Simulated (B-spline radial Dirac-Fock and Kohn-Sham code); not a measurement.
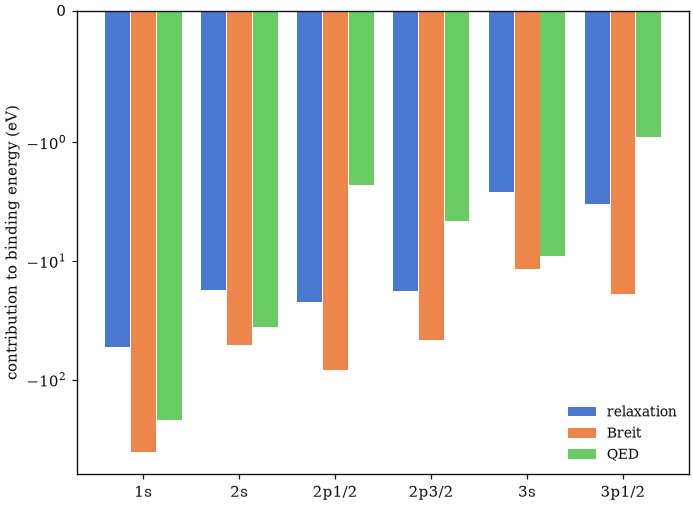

**Figure.** Bars give the relaxation, Breit and QED contributions (eV) to the binding energies of the deepest subshells, counted from the Koopmans value, on an axis that is logarithmic beyond ±1 eV. The figure is for the ion Ra⁶²⁺ ([Ar] 3d8). Computed with a B-spline radial code: Dirac–Fock ΔSCF (average of configuration, Fermi nucleus, Breit and QED terms, no correlation). Open shells are averaged over j.

For 1s (bound by 108.09 keV) relaxation contributes −52.8 eV, the Breit interaction −410 eV and QED −219 eV, so Breit is the largest correction there. For 3p1/2 the three are −3.30 eV, −19 eV and −0.96 eV. Relaxation is largest in size for 1s.
